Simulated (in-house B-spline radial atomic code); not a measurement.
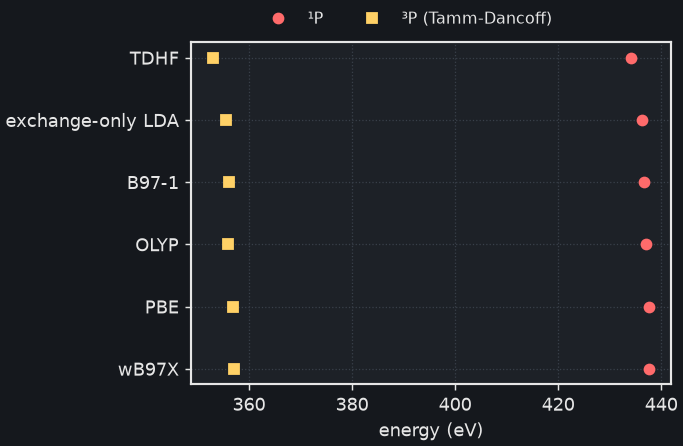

Lu⁵³⁺ (Z = 71), configuration [Ne] 3s2 3p6. All runs are linear response, scalar-relativistic (spin-free X2C), without spin-orbit coupling, computed with an in-house B-spline radial code. The plot shows the lowest ¹P (full response) and ³P (Tamm-Dancoff) excitations, 3p→3d, by B97-1, OLYP, PBE, TDHF, exchange-only LDA and wB97X.

How do the methods compare?

Answer. The ¹P energy runs from 434.1 eV (TDHF) to 437.6 eV (wB97X), the ³P energy from 353.1 eV (TDHF) to 357.1 eV (wB97X). The gap between the two (full singlet less Tamm-Dancoff triplet) is smallest for B97-1 (80.4 eV) and largest for OLYP (81.2 eV). Spin-orbit splitting, absent here, is large and would split and mix these terms.

Run times: 6 timed runs behind this took 0.5 to 1.1 s of wall time each (median 0.65 s), on one thread of Arm Neoverse N1. The hosts were shared, so the times are rough.
